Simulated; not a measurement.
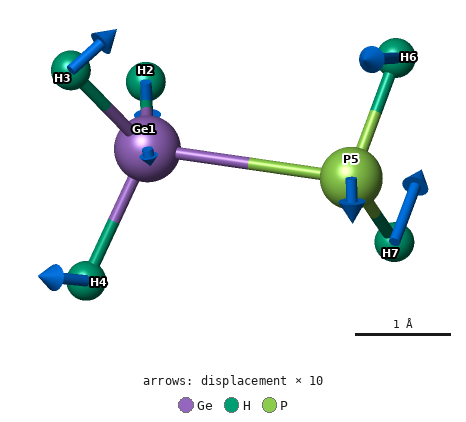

A relaxation of GePH5. The starting structure is drawn; blue arrows show the displacements, 10 times their true length. The two geometries are superimposed by the best rigid fit.

The picture is a ball-and-stick view, seen at a tilt.

It is one of the separated products of a reaction.

All numbers below come from RKS PBE0-D4/def2-TZVP. Set-up: force threshold 0.005 eV/Å; at most 200 steps.

> What happened in the run?

H7 moves most after the best rigid fit: 0.10 Å. Largest moves by element: H 0.10 Å, P 0.05 Å, Ge 0.02 Å. The energy falls by 0.06 kcal/mol in 6 geometry steps. The largest force component goes from 0.084 to 0.0025 eV/Å. The forces were under the threshold at step 3 (counted from 0), but the run went on from there. Cost: 6.5 s on 4 threads of Arm Neoverse V2, on a shared host.
